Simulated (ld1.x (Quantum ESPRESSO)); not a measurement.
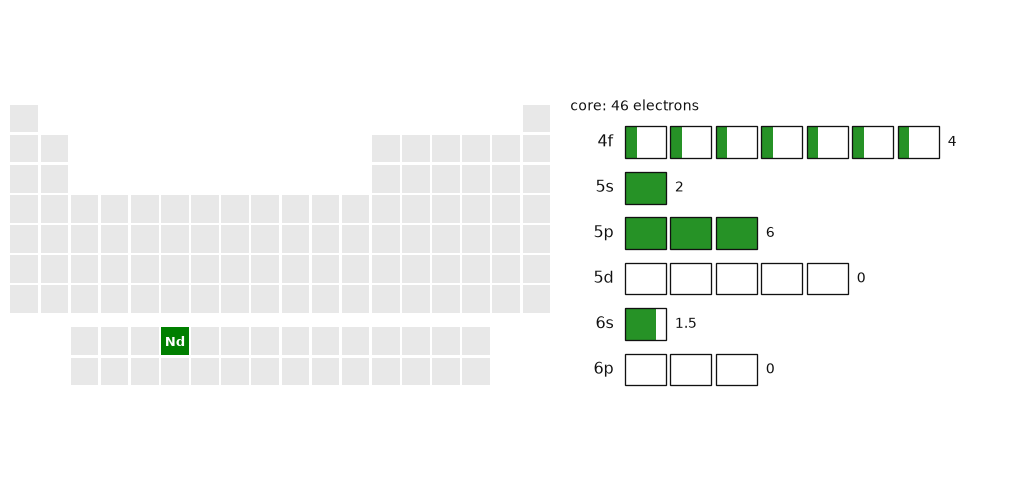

*Left, the place of neodymium in the periodic table; right, the valence shells of the reference configuration: a box for each of the 2l + 1 orbitals, shaded by the share of the shell that is filled, with the electron count at the right.*

## Nd: pseudopotential generation (part 1 of 2)

Neodymium (Nd, Z = 60), core [Kr] 4d10, reference valence 4f4 5s2 5p6 5d0 6s1.5 6p0 (an ion of charge +0.5), valence charge 14. Computed at this level: PAW potential, PBE, fully relativistic, made with ld1.x (Quantum ESPRESSO) 7.5.

### The input
```
 &input
   title='Nd', zed=60., rel=2, dft='PBE', iswitch=3,
   config='[Xe] 4f4 5d0 6s1.5 6p0', rel_dist='average',
   nld=7, rlderiv=4.45, eminld=-5.0, emaxld=5.0, deld=0.02
 /
 &inputp
   pseudotype=3, lpaw=.true., tm=.true., lloc=-1, rcloc=2.30,
   nlcc=.true., new_core_ps=.true., rcore=0.90,
   which_augfun='BESSEL', rmatch_augfun=1.25,
   file_pseudopw='Nd.UPF', file_wfcaegen='ae.wfc', file_wfcncgen='nc.wfc', file_beta='beta', file_chi='chi', file_wfcusgen='us.wfc'
 /
8
5S  1  0   2.00   0.00  1.90  2.15  0.0
6S  2  0   1.50   0.00  1.90  2.15  0.0
5P  2  1   6.00   0.00  2.55  2.75  0.0
6P  3  1   0.00   0.00  2.55  2.75  0.0
5D  3  2   0.00   0.00  3.35  4.10  0.0
5D  3  2   0.00   3.30  3.35  4.10  0.0
4F  4  3   4.00   0.00  1.15  1.45  0.0
4F  4  3   0.00   0.10  1.15  1.45  0.0
 &test
   configts(1)='4f4 5s2 5p6 5d0 6s1.5 6p0'
 /
```

### Input of the test run
```
 &input
   title='Nd', zed=60., rel=2, dft='PBE', iswitch=2,
   config='[Xe] 4f4 5d0 6s1.5 6p0', rel_dist='average'
 /
 &test
   file_pseudo='Nd.UPF', nconf=8,
   configts(1)='4f4 5s2 5p6 5d0 6s1.5 6p0',
   configts(2)='4f4 5s2 5p6 5d0 6s2 6p0',
   configts(3)='4f4 5s2 5p6 5d0 6s1 6p0',
   configts(4)='4f4 5s2 5p6 5d0 6s0 6p0',
   configts(5)='4f4 5s2 5p6 5d0 6s0 6p1',
   configts(6)='4f4 5s2 5p6 5d0 6s1 6p1',
   configts(7)='4f5 5s2 5p6 5d0 6s0 6p0',
   configts(8)='4f4 5s2 5p6 5d1 6s0 6p0'
 /
```

Launched with:
```bash
ld1.x < Nd.in > Nd.out
```

### Log
```
     Program LD1 v.7.5
     --------------------------- All-electron run ----------------------------

     Nd
     dirac relativistic calculation

     atomic number is 60.00
     dft =PBE   lsd =0 sic =0 latt =0  beta=0.20 tr2=1.0E-14
     Exchange-correlation= PBE
                           (   1   4   3   4   0   0   0)
     mesh =1257 r(mesh) = 100.04854 a.u. xmin = -7.00 dx = 0.01250
     1 Ry =  13.60569312 eV, c = 137.03599908

     n l j   nl                  e(Ry)          e(Ha)          e(eV)
     Spin orbit split results
     1 0 0.5 1S 1( 2.00)     -3187.3529     -1593.6765    -43366.1455
     2 0 0.5 2S 1( 2.00)      -515.4708      -257.7354     -7013.3368
     2 1 0.5 2P 1( 2.00)      -487.6453      -243.8227     -6634.7525
     2 1 1.5 2P 1( 4.00)      -449.4200      -224.7100     -6114.6707
     3 0 0.5 3S 1( 2.00)      -111.9934       -55.9967     -1523.7478
     3 1 0.5 3P 1( 2.00)      -100.1186       -50.0593     -1362.1830
     3 1 1.5 3P 1( 4.00)       -92.4875       -46.2438     -1258.3571
     4 0 0.5 4S 1( 2.00)       -22.4362       -11.2181      -305.2607
     4 1 0.5 4P 1( 2.00)       -17.9558        -8.9779      -244.3015
     4 1 1.5 4P 1( 4.00)       -16.3016        -8.1508      -221.7942
     3 2 1.5 3D 1( 4.00)       -71.8238       -35.9119      -977.2130
     3 2 2.5 3D 1( 6.00)       -70.1744       -35.0872      -954.7717
     5 0 0.5 5S 1( 2.00)        -3.1783        -1.5891       -43.2429
     5 1 0.5 5P 1( 2.00)        -1.9867        -0.9933       -27.0303
     5 1 1.5 5P 1( 4.00)        -1.7646        -0.8823       -24.0087
     4 2 1.5 4D 1( 4.00)        -8.9427        -4.4713      -121.6713
     4 2 2.5 4D 1( 6.00)        -8.6504        -4.3252      -117.6952
     4 3 2.5 4F 1( 1.71)        -0.3514        -0.1757        -4.7815
     4 3 3.5 4F 1( 2.29)        -0.3218        -0.1609        -4.3777
     5 2 1.5 5D 1( 0.00)        -0.3386        -0.1693        -4.6071
     5 2 2.5 5D 1( 0.00)        -0.3247        -0.1624        -4.4182
     6 0 0.5 6S 1( 1.50)        -0.4245        -0.2122        -5.7752
     6 1 0.5 6P 1( 0.00)        -0.2438        -0.1219        -3.3174
     6 1 1.5 6P 1( 0.00)        -0.2270        -0.1135        -3.0887
     Averaged results
     1 0     1S 1( 2.00)     -3187.3529     -1593.6765    -43366.1455
     2 0     2S 1( 2.00)      -515.4708      -257.7354     -7013.3368
     2 1     2P 1( 6.00)      -462.1618      -231.0809     -6288.0313
     3 0     3S 1( 2.00)      -111.9934       -55.9967     -1523.7478
     3 1     3P 1( 6.00)       -95.0312       -47.5156     -1292.9657
     4 0     4S 1( 2.00)       -22.4362       -11.2181      -305.2607
     4 1     4P 1( 6.00)       -16.8530        -8.4265      -229.2966
     3 2     3D 1(10.00)       -70.8342       -35.4171      -963.7482
     5 0     5S 1( 2.00)        -3.1783        -1.5891       -43.2429
     5 1     5P 1( 6.00)        -1.8386        -0.9193       -25.0159
     4 2     4D 1(10.00)        -8.7673        -4.3837      -119.2857
     4 3     4F 1( 4.00)        -0.3345        -0.1672        -4.5508
     5 2     5D 1( 0.00)        -0.3303        -0.1651        -4.4937
     6 0     6S 1( 1.50)        -0.4245        -0.2122        -5.7752
     6 1     6P 1( 0.00)        -0.2326        -0.1163        -3.1650

     final scf error:  3.6E-15 reached in  37 iterations

     Etot =  -19259.589043 Ry,   -9629.794522 Ha, -262040.058201 eV

     Ekin =   20772.238889 Ry,   10386.119445 Ha,  282620.707805 eV
     Encl =  -47047.844876 Ry,  -23523.922438 Ha, -640118.539486 eV
     Eh   =    7462.105612 Ry,    3731.052806 Ha,  101527.119002 eV
     Exc  =    -446.088668 Ry,    -223.044334 Ha,   -6069.345521 eV

     normalization and overlap integrals

     s(1S/1S) =  1.000000  <r> =   0.0236  <r2> =    0.0008  r(max) =   0.0151
     s(2S/2S) =  1.000000  <r> =   0.1005  <r2> =    0.0120  r(max) =   0.0857
     s(2P/2P) =  1.000000  <r> =   0.0842  <r2> =    0.0088  r(max) =   0.0651
     s(2P/2P) =  1.000000  <r> =   0.0906  <r2> =    0.0100  r(max) =   0.0702
     s(3S/3S) =  1.000000  <r> =   0.2659  <r2> =    0.0809  r(max) =   0.2449
     s(3P/3P) =  1.000000  <r> =   0.2556  <r2> =    0.0760  r(max) =   0.2301
     s(3P/3P) =  1.000000  <r> =   0.2681  <r2> =    0.0833  r(max) =   0.2419
     s(4S/4S) =  1.000000  <r> =   0.6073  <r2> =    0.4163  r(max) =   0.5659
     s(4P/4P) =  1.000000  <r> =   0.6237  <r2> =    0.4427  r(max) =   0.5730
     s(4P/4P) =  1.000000  <r> =   0.6519  <r2> =    0.4834  r(max) =   0.5949
     s(3D/3D) =  1.000000  <r> =   0.2394  <r2> =    0.0676  r(max) =   0.1956
     s(3D/3D) =  1.000000  <r> =   0.2433  <r2> =    0.0697  r(max) =   0.1980
     s(5S/5S) =  1.000000  <r> =   1.4737  <r2> =    2.4436  r(max) =   1.3240
     s(5P/5P) =  1.000000  <r> =   1.6654  <r2> =    3.1506  r(max) =   1.4451
     s(5P/5P) =  1.000000  <r> =   1.7568  <r2> =    3.5091  r(max) =   1.5192
     s(4D/4D) =  1.000000  <r> =   0.7013  <r2> =    0.5711  r(max) =   0.6176
     s(4D/4D) =  1.000000  <r> =   0.7114  <r2> =    0.5876  r(max) =   0.6254
     s(4F/4F) =  1.000000  <r> =   1.1062  <r2> =    1.7247  r(max) =   0.6575
     s(4F/4F) =  1.000000  <r> =   1.1284  <r2> =    1.8116  r(max) =   0.6657
     s(5D/5D) =  1.000000  <r> =   3.0133  <r2> =   11.0078  r(max) =   2.1829
     s(5D/5D) =  1.000000  <r> =   3.0921  <r2> =   11.5957  r(max) =   2.2104
     s(6S/6S) =  1.000000  <r> =   4.2116  <r2> =   19.9950  r(max) =   3.6901
     s(6P/6P) =  1.000000  <r> =   5.3325  <r2> =   32.1670  r(max) =   4.5638
     s(6P/6P) =  1.000000  <r> =   5.5772  <r2> =   35.1451  r(max) =   4.7978

     ------------------------ End of All-electron run ------------------------

     --------------------- Generating PAW atomic setup --------------------

      Generating local potential from pseudized AE potential:
      Matching radius rcloc =   2.3000

      Local pseudo, rcloc= 2.295 Estimated cut-off energy=     4.68 Ry

      Computing core charge for nlcc:

       r > 0.91 : true rho core
      Core charge pseudized with two Bessel functions
      Integrated core pseudo-charge :  26.05

     Fully relativistic calculation: |psi|^2

     Wfc 5S LC norm =  0.99978016 SC norm =  0.00021984 missing  0.00000000
     Speed at rcutus      0.490 a.u.,  v/c =  0.003579,  (v/c)^2 = -0.00001281

     Wfc 6S LC norm =  0.99997309 SC norm =  0.00002592 missing  0.00000099
     Speed at rcutus      0.283 a.u.,  v/c =  0.002067,  (v/c)^2 =  0.00000427

     Wfc 5P LC norm =  0.99982792 SC norm =  0.00017207 missing  0.00000000
     Speed at rcutus      0.284 a.u.,  v/c =  0.002069,  (v/c)^2 = -0.00000428

     Wfc 5P LC norm =  0.99984459 SC norm =  0.00015540 missing  0.00000001
     Speed at rcutus      0.263 a.u.,  v/c =  0.001922,  (v/c)^2 = -0.00000369

     Wfc 6P LC norm =  0.99998364 SC norm =  0.00001625 missing  0.00000011
     Speed at rcutus      0.253 a.u.,  v/c =  0.001848,  (v/c)^2 =  0.00000342

     Wfc 6P LC norm =  0.99998484 SC norm =  0.00001326 missing  0.00000190
     Speed at rcutus      0.204 a.u.,  v/c =  0.001491,  (v/c)^2 =  0.00000222

     Wfc 5D LC norm =  0.99994507 SC norm =  0.00005491 missing  0.00000002
     Speed at rcutus      0.220 a.u.,  v/c =  0.001607,  (v/c)^2 =  0.00000258

     Wfc 5D LC norm =  0.99994788 SC norm =  0.00005110 missing  0.00000102
     Speed at rcutus      0.230 a.u.,  v/c =  0.001680,  (v/c)^2 =  0.00000282

     Wfc 4F LC norm =  0.99962927 SC norm =  0.00037073 missing  0.00000000
     Speed at rcutus      1.299 a.u.,  v/c =  0.009481,  (v/c)^2 =  0.00008988

     Wfc 4F LC norm =  0.99963723 SC norm =  0.00036272 missing  0.00000005
     Speed at rcutus      1.312 a.u.,  v/c =  0.009572,  (v/c)^2 =  0.00009162
      Wfc-us  5S rcutus= 2.129  Estimated cut-off energy=    11.83 Ry
      Wfc-us  6S rcutus= 2.129  Estimated cut-off energy=    22.96 Ry
      Wfc-us  5P rcutus= 2.734  Estimated cut-off energy=    11.52 Ry
      Wfc-us  5P rcutus= 2.734  Estimated cut-off energy=    11.40 Ry
      Wfc-us  6P rcutus= 2.734  Estimated cut-off energy=    21.46 Ry
      Wfc-us  6P rcutus= 2.734  Estimated cut-off energy=    21.02 Ry
      Wfc-us  5D rcutus= 4.078  Estimated cut-off energy=     7.02 Ry
      Wfc-us  5D rcutus= 4.078  Estimated cut-off energy=     7.00 Ry
      Wfc-us  5D rcutus= 4.078  Estimated cut-off energy=    12.07 Ry
      Wfc-us  5D rcutus= 4.078  Estimated cut-off energy=    11.97 Ry
      Wfc-us  4F rcutus= 1.463  Estimated cut-off energy=    73.64 Ry
      Wfc-us  4F rcutus= 1.463  Estimated cut-off energy=    73.58 Ry
      Wfc-us  4F rcutus= 1.463  Estimated cut-off energy=    78.20 Ry
      Wfc-us  4F rcutus= 1.463  Estimated cut-off energy=    77.61 Ry

     Required augmentation: BESSEL   radius:    1.250000
     Suggested rho cutoff for augmentation:  97.47 Ry

     Estimated PAW energy = -538.764235 Ryd

     The PAW screened D coefficients
     5.69542     2.05424     0.00000     0.00000     0.00000     0.00000
     0.00000     0.00000     0.00000     0.00000     0.00000     0.00000
     0.00000     0.00000
     2.05424     0.73137     0.00000     0.00000     0.00000     0.00000
     0.00000     0.00000     0.00000     0.00000     0.00000     0.00000
     0.00000     0.00000
     0.00000     0.00000    -0.12292     0.00000     0.65869     0.00000
     0.00000     0.00000     0.00000     0.00000     0.00000     0.00000
     0.00000     0.00000
     0.00000     0.00000     0.00000     0.26276     0.00000     0.57864
     0.00000     0.00000     0.00000     0.00000     0.00000     0.00000
     0.00000     0.00000
     0.00000     0.00000     0.65869     0.00000     0.33137     0.00000
     0.00000     0.00000     0.00000     0.00000     0.00000     0.00000
     0.00000     0.00000
     0.00000     0.00000     0.00000     0.57864     0.00000     0.26575
     0.00000     0.00000     0.00000     0.00000     0.00000     0.00000
     0.00000     0.00000
     0.00000     0.00000     0.00000     0.00000     0.00000     0.00000
    -0.15657     0.00000     0.04353     0.00000     0.00000     0.00000
     0.00000     0.00000
     0.00000     0.00000     0.00000     0.00000     0.00000     0.00000
     0.00000    -0.13736     0.00000     0.04331     0.00000     0.00000
     0.00000     0.00000
     0.00000     0.00000     0.00000     0.00000     0.00000     0.00000
     0.04353     0.00000     0.46883     0.00000     0.00000     0.00000
     0.00000     0.00000
     0.00000     0.00000     0.00000     0.00000     0.00000     0.00000
     0.00000     0.04331     0.00000     0.46740     0.00000     0.00000
     0.00000     0.00000
     0.00000     0.00000     0.00000     0.00000     0.00000     0.00000
     0.00000     0.00000     0.00000     0.00000    -3.19612     0.00000
    -1.72995     0.00000
     0.00000     0.00000     0.00000     0.00000     0.00000     0.00000
     0.00000     0.00000     0.00000     0.00000     0.00000    -3.15992
     0.00000    -1.72656
     0.00000     0.00000     0.00000     0.00000     0.00000     0.00000
     0.00000     0.00000     0.00000     0.00000    -1.72995     0.00000
    -0.93400     0.00000
     0.00000     0.00000     0.00000     0.00000     0.00000     0.00000
     0.00000     0.00000     0.00000     0.00000     0.00000    -1.72656
     0.00000    -0.94119

     The PAW descreened D coefficients (US)
    -1.22616    -0.53944     0.00000     0.00000     0.00000     0.00000
     0.00000     0.00000     0.00000     0.00000     0.00000     0.00000
     0.00000     0.00000
    -0.53944    -0.27201     0.00000     0.00000     0.00000     0.00000
     0.00000     0.00000     0.00000     0.00000     0.00000     0.00000
     0.00000     0.00000
     0.00000     0.00000     1.69405     0.00000    -1.05347     0.00000
     0.00000     0.00000     0.00000     0.00000     0.00000     0.00000
     0.00000     0.00000
     0.00000     0.00000     0.00000     1.15378     0.00000    -0.78318
     0.00000     0.00000     0.00000     0.00000     0.00000     0.00000
     0.00000     0.00000
     0.00000     0.00000    -1.05347     0.00000    -1.36510     0.00000
     0.00000     0.00000     0.00000     0.00000     0.00000     0.00000
     0.00000     0.00000
     0.00000     0.00000     0.00000    -0.78318     0.00000    -0.87756
     0.00000     0.00000     0.00000     0.00000     0.00000     0.00000
     0.00000     0.00000
     0.00000     0.00000     0.00000     0.00000     0.00000     0.00000
     3.70673     0.00000     1.58512     0.00000     0.00000     0.00000
     0.00000     0.00000
     0.00000     0.00000     0.00000     0.00000     0.00000     0.00000
     0.00000     3.44947     0.00000     1.62130     0.00000     0.00000
     0.00000     0.00000
     0.00000     0.00000     0.00000     0.00000     0.00000     0.00000
     1.58512     0.00000     1.20970     0.00000     0.00000     0.00000
     0.00000     0.00000
     0.00000     0.00000     0.00000     0.00000     0.00000     0.00000
     0.00000     1.62130     0.00000     1.19957     0.00000     0.00000
     0.00000     0.00000
     0.00000     0.00000     0.00000     0.00000     0.00000     0.00000
     0.00000     0.00000     0.00000     0.00000     0.74501     0.00000
     0.62976     0.00000
     0.00000     0.00000     0.00000     0.00000     0.00000     0.00000
     0.00000     0.00000     0.00000     0.00000     0.00000     0.69243
     0.00000     0.58661
     0.00000     0.00000     0.00000     0.00000     0.00000     0.00000
     0.00000     0.00000     0.00000     0.00000     0.62976     0.00000
     0.48096     0.00000
     0.00000     0.00000     0.00000     0.00000     0.00000     0.00000
     0.00000     0.00000     0.00000     0.00000     0.00000     0.58661
     0.00000     0.44855

     ------------------- End of pseudopotential generation -------------------
```

(Continued in part 2.) Outcome of the run: generated.

The calculation behind this took 3.3 s of wall time on one thread (processor not recorded).
